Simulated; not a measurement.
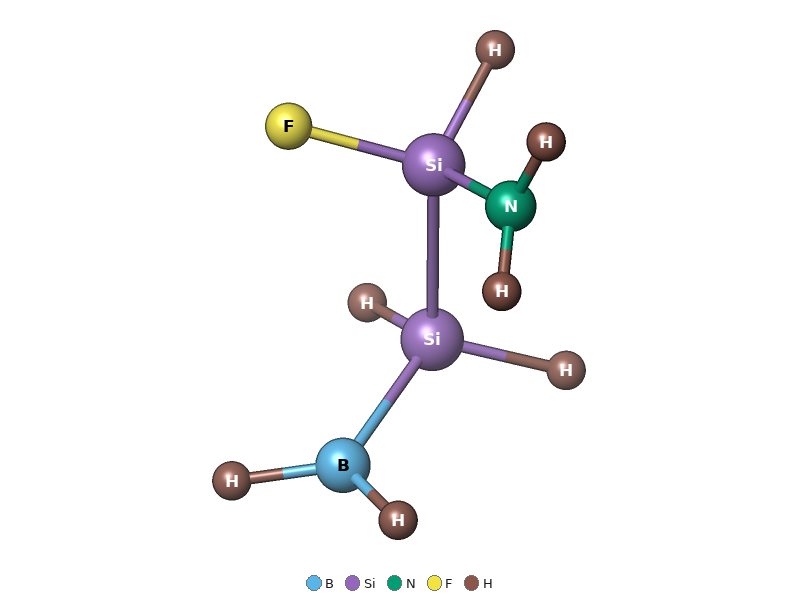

The structure as it stands in the input.

Input file:

```yaml
crystal:
  periodic: [false, false, false]
  atoms:
    - {symbol: B, position_ang: [-0.971421, 1.150860, 1.448145]}
    - {symbol: Si, position_ang: [-0.976532, 0.949821, -0.527679]}
    - {symbol: Si, position_ang: [0.953580, -0.366879, -0.835736]}
    - {symbol: N, position_ang: [0.758148, -1.819678, 0.022227]}
    - {symbol: F, position_ang: [2.198444, 0.526858, -0.339597]}
    - {symbol: H, position_ang: [-1.369402, 0.261758, 2.144602]}
    - {symbol: H, position_ang: [-0.471331, 2.094412, 1.982909]}
    - {symbol: H, position_ang: [-2.122102, 0.167425, -1.069392]}
    - {symbol: H, position_ang: [-0.821808, 2.210625, -1.302549]}
    - {symbol: H, position_ang: [1.269282, -0.726004, -2.240429]}
    - {symbol: H, position_ang: [1.305004, -2.640789, -0.177552]}
    - {symbol: H, position_ang: [0.325236, -1.863607, 0.929050]}
basis:
  gaussian: {orbitals: "6-31G*"}
hamiltonian: {xc: {name: BLYP}}
md: {timestep: 1 fs, n_steps: 30, ensemble: nvt_nose_hoover, temperature: 500, initial_velocities: maxwell_boltzmann, seed: 353}
```

It was started with:

```sh
dft run in.yaml --threads 4 --pin off --events-out ev --progress --plain --max-ram 10444MiB
```

What the program printed (its end):

```
mean field -20750.52880591 eV, -762.5678684036 hartree, gradient 1.5e-5 eV, S^2 0.000000; 1 other end points of the search recorded, 0 dependent functions left out
the calculation of the forces begins
reference -20750.52918352 eV, -762.5678822807 hartree; 28, 28 occupied and 69, 69 virtual orbitals, 1173 factors
md step    30: t =    30.00 fs  T =   356.3 K  F+E_penalty+E_count = -20750.52880591 eV  E_kin = 0.460566 eV  conserved = -20750.07963654 eV  (30 SCF iters)
Total energy: -20750.52918352 eV, -762.5678822807 hartree
Atom 0 at    -0.903388     1.416155     1.443912 Å, force     0.136302    -0.291307    -0.874685 eV/Å
Atom 1 at    -1.063896     0.883472    -0.506610 Å, force     0.494345    -0.401939     0.659168 eV/Å
Atom 2 at     0.979847    -0.324185    -0.900206 Å, force     0.315381    -0.713522     1.372643 eV/Å
Atom 3 at     0.748757    -1.918979    -0.126902 Å, force    -1.579059     2.405594     1.397864 eV/Å
Atom 4 at     2.247006     0.466222    -0.157332 Å, force    -0.525219    -0.006390    -0.372224 eV/Å
Atom 5 at    -0.748617     0.632586     2.309575 Å, force    -0.070514    -0.499175     0.369842 eV/Å
Atom 6 at    -0.824582     2.540738     1.728687 Å, force     0.011329     0.971011     0.328202 eV/Å
Atom 7 at    -2.177182    -0.085745    -0.636725 Å, force    -0.222192    -0.278406    -0.190855 eV/Å
Atom 8 at    -1.279547     1.981305    -1.458350 Å, force    -0.050992     0.424348    -0.343371 eV/Å
Atom 9 at     1.454200    -0.591454    -2.284711 Å, force    -0.141236    -0.057151    -0.216081 eV/Å
Atom 10 at     1.326715    -2.650285    -0.414745 Å, force     1.395529    -1.734451    -0.624026 eV/Å
Atom 11 at     0.551837    -1.986615     0.914555 Å, force     0.236325     0.181389    -1.506478 eV/Å
Dipole moment:    -0.107041    -0.250039     0.055508 e Å
```

The run converged.

Run time: the calculation behind this (12 atoms in its input) took 50 s on 4 threads of Intel Xeon Platinum 8488C. The host was shared with other jobs. The program was a development build.
